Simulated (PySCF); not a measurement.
## C$_{4}$H$_{8}$P (charge +1): NMR shielding calculation

System: C$_{4}$H$_{8}$P, charge +1.
Method: GIAO PBE0/pcSseg-1 NMR shielding, non-relativistic, gas phase (PySCF 2.14.0).

The geometry comes from this level: GFN2-xTB, normal-mode sample at 300 K. It belongs to a series of runs on one base structure; here: normal-mode sample 1 at 300 K. Figures and captions count atoms from 1; the log counts them from 0 in places.

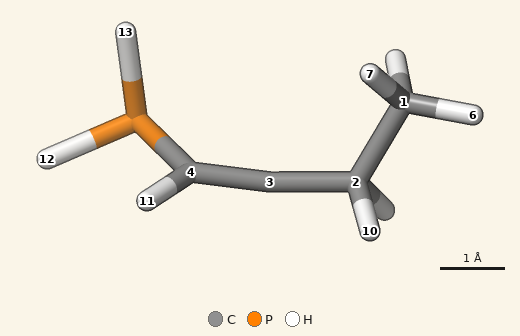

*The structure (stick view, seen at a tilt; atoms are numbered from 1 in the order of the input).*

Bond lengths as drawn: C–C 1.27 to 1.51 Å, C–H 1.07 to 1.18 Å, C–P 2.03 Å and H–P 1.58 to 1.64 Å.

### Input
```
{"job": {"kind": "nmr", "xc": "PBE0", "basis": "pcSseg-1"}, "charge": 1, "multiplicity": 1}
C      2.029819    -0.153238     0.531046
C      1.110438    -0.245986    -0.668042
C     -0.237240    -0.321664    -0.492108
C     -1.468637    -0.365789    -0.170036
P     -2.383214     1.399156     0.252432
H      3.112863    -0.353634     0.254401
H      1.649130    -0.962919     1.302402
H      1.889110     0.823669     0.950721
H      1.403980     0.585036    -1.435694
H      1.316354    -1.192930    -1.214234
H     -2.135887    -1.217746    -0.307245
H     -3.841580     0.876244    -0.067138
H     -2.329902     0.995243     1.839874
```

The first line tells a small driver script what to run in PySCF; the rest is the geometry in Å.

Run on 1 CPU thread, shared host.

Command:
```bash
OMP_NUM_THREADS=1 python <driver script> task.json out
```

### What the program printed
```
coarse grid: 10928 points
cycle   1  E = -497.7670200140  dE =  4.740e-01  |g| = 3.075e-01  |ddm| = 3.195e+00
cycle   2  E = -497.7567961398  dE =  1.022e-02  |g| = 3.830e-01  |ddm| = 8.212e-01
cycle   3  E = -497.7901743963  dE = -3.338e-02  |g| = 1.022e-01  |ddm| = 3.485e-01
cycle   4  E = -497.7925655589  dE = -2.391e-03  |g| = 3.951e-02  |ddm| = 1.275e-01
cycle   5  E = -497.7929884061  dE = -4.228e-04  |g| = 7.843e-03  |ddm| = 3.924e-02
cycle   6  E = -497.7930025275  dE = -1.412e-05  |g| = 2.633e-03  |ddm| = 9.418e-03
cycle   7  E = -497.7930045623  dE = -2.035e-06  |g| = 3.945e-04  |ddm| = 4.452e-03
final grid: 99736 points
cycle   8  E = -497.8237749325  dE = -1.694e-05  |g| = 5.267e-03  |ddm| = 3.651e-02
cycle   9  E = -497.8237712099  dE =  3.723e-06  |g| = 6.335e-03  |ddm| = 1.229e-02
cycle  10  E = -497.8237829245  dE = -1.171e-05  |g| = 8.785e-04  |ddm| = 7.509e-03
cycle  11  E = -497.8237831074  dE = -1.829e-07  |g| = 2.785e-04  |ddm| = 9.160e-04
cycle  12  E = -497.8237831265  dE = -1.910e-08  |g| = 5.962e-05  |ddm| = 2.719e-04
cycle  13  E = -497.8237831274  dE = -9.009e-10  |g| = 2.219e-05  |ddm| = 1.046e-04
```

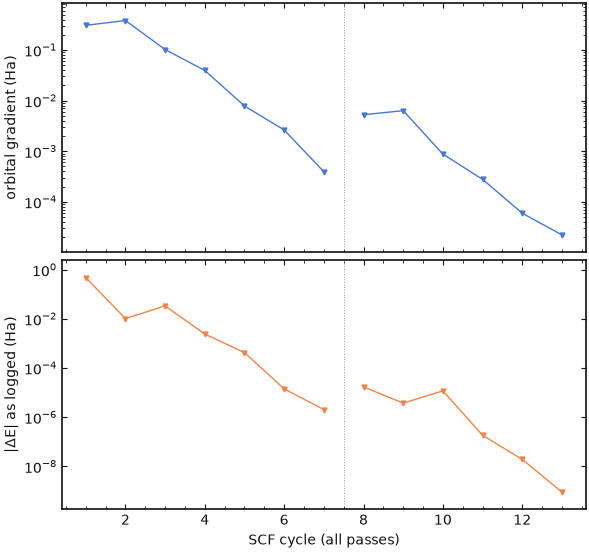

*Convergence of the self-consistent field: orbital gradient and size of the energy change against the SCF cycle. The dotted line marks the change from a coarse to the final integration grid.*

The first 7 cycles use a coarse grid, the final grid takes over at cycle 8, and the field converges after 13 cycles in all.

```
converged SCF energy = -497.8237831274

GIAO shielding tensors (ppm)
atom      isotropic    diamagn.    paramagn.     s11        s22        s33       span
  0 C      163.972     250.328     -86.356    145.177    170.130    176.608     31.432
  1 C      150.652     253.925    -103.273    132.688    153.617    165.652     32.965
  2 C      -80.495     269.252    -349.746   -235.651    -63.834     58.000    293.651
  3 C      108.641     269.508    -160.867     -2.906    135.601    193.228    196.134
  4 P      286.917     961.775    -674.858    115.044    304.362    441.346    326.302
  5 H       28.052      25.774       2.278     23.803     25.366     34.986     11.183
  6 H       27.538      27.589      -0.051     23.768     26.101     32.746      8.978
  7 H       29.606      30.246      -0.640     25.351     28.600     34.868      9.517
  8 H       25.452      26.249      -0.797     20.878     24.413     31.066     10.188
  9 H       26.916      26.617       0.300     22.364     26.016     32.369     10.005
 10 H       24.354      30.169      -5.815     20.639     24.502     27.921      7.281
 11 H       23.360      23.597      -0.237     19.598     21.618     28.864      9.265
 12 H       22.318      23.569      -1.250     18.383     21.579     26.994      8.611
```

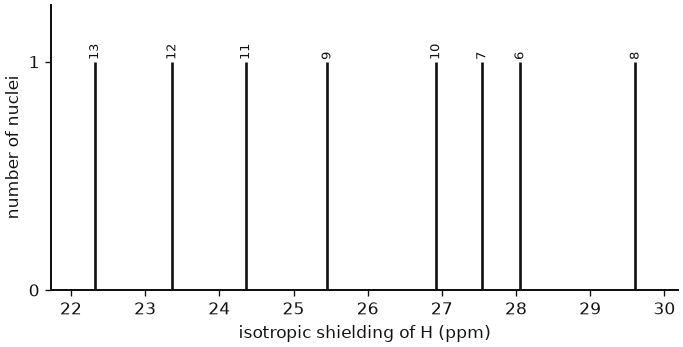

*Isotropic shieldings of the hydrogen nuclei in this fixed geometry, labelled by atom number; shielding grows to the right, so chemical shift grows to the left.*

The least shielded is H13 (22.3 ppm), the most shielded H8 (29.6 ppm).

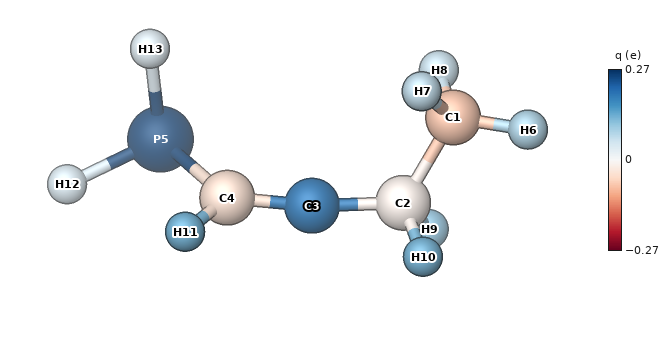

*Hirshfeld charges, as the colour of each atom (ball-and-stick view, seen at a tilt; atoms are numbered from 1 in the order of the input).*

By element: C −0.07 to +0.20, P +0.26 and H +0.04 to +0.13 e.

### Summary

```json
{"quantity": "outcome", "value": "converged"}
{"quantity": "total energy", "value": "−497.823783 hartree"}
{"quantity": "HOMO", "value": "−12.73 eV"}
{"quantity": "LUMO", "value": "−8.56 eV"}
{"quantity": "isotropic shielding, C", "value": "−80.5 to 164.0 ppm"}
{"quantity": "isotropic shielding, P", "value": "286.9 ppm"}
{"quantity": "isotropic shielding, H", "value": "22.3 to 29.6 ppm"}
{"quantity": "wall time", "value": "34 s"}
{"quantity": "peak memory", "value": "0.63 GiB"}
```
